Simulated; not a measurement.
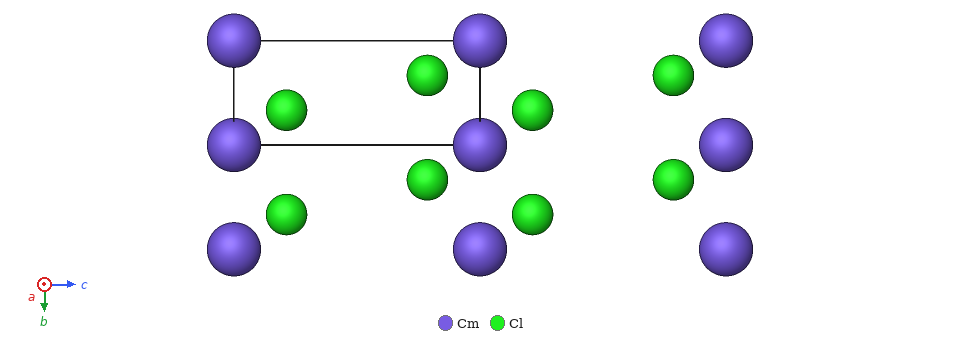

Projection along an edge of the hexagonal mesh, stacking direction c to the right. Every atom sits on one of the three columns of the mesh; call them A, B, C in the order in which they first turn up. The sequence starts with the first layer at or above the cell's origin.

System CmCl2; source of the atomic positions: coordinates from a relaxation at fixed volume with DFT PBEsol, scalar-relativistic, plane waves, PAW; the starting structure was generated, so it need not be a known form of this composition.

Give the sequence of layers in one repeat, with element and column.

Cm(A) – Cl(B) – Cl(C) (three layers in 7.78 Å).

How are the Cl layers alone stacked?

Cl layers alone: BC, the hexagonal type.

Which positions between or in the Cl layers do the other atoms fill?

Cm: one octahedral site in each hexagonal cell. One of the two gaps between Cl layers is empty, 4.45 Å wide.

What short polytype symbol fits?

Polytype symbol 1T, the symbol of a layered MX2 polytype (number of slabs in the repeat and lattice).

Time and hardware: a run of the PBEsol fixed-volume relaxation behind this (3 atoms in its input) took 17 s of wall time on 4 threads of Arm Neoverse V1, with a peak memory of 0.56 GiB. The host was shared, so the time is rough. The program was a development build.
